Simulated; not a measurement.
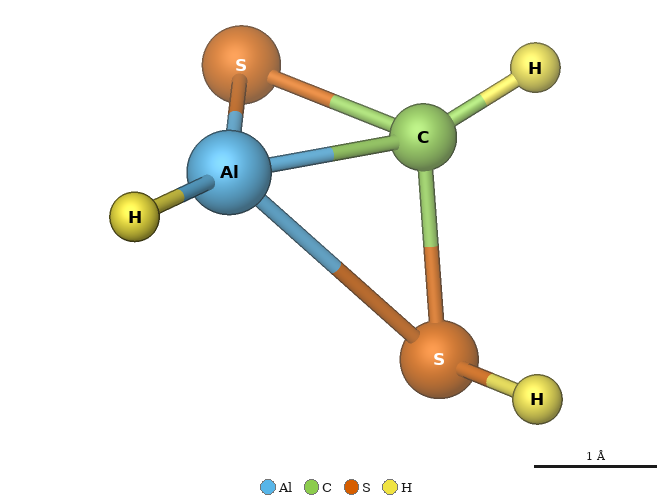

Distant atoms are faded towards the background colour. Computed geometry: PBE-D4/def2-SVP optimisation. No frequency run is at hand to confirm it as a minimum. Masses are those of the most abundant isotopes; constants are for the rigid equilibrium geometry.

**Classify the rotor and give the rotational constants (GHz).**

An asymmetric top (C1): A = 5.57, B = 2.92, C = 2.19 GHz. Ray's parameter κ is −0.57, nearer the prolate limit.

Timing: the calculation behind this (7 atoms in its input) took 8.5 s of wall time on 2 threads of AMD EPYC 9R45. The host was shared, and the program was a development build.
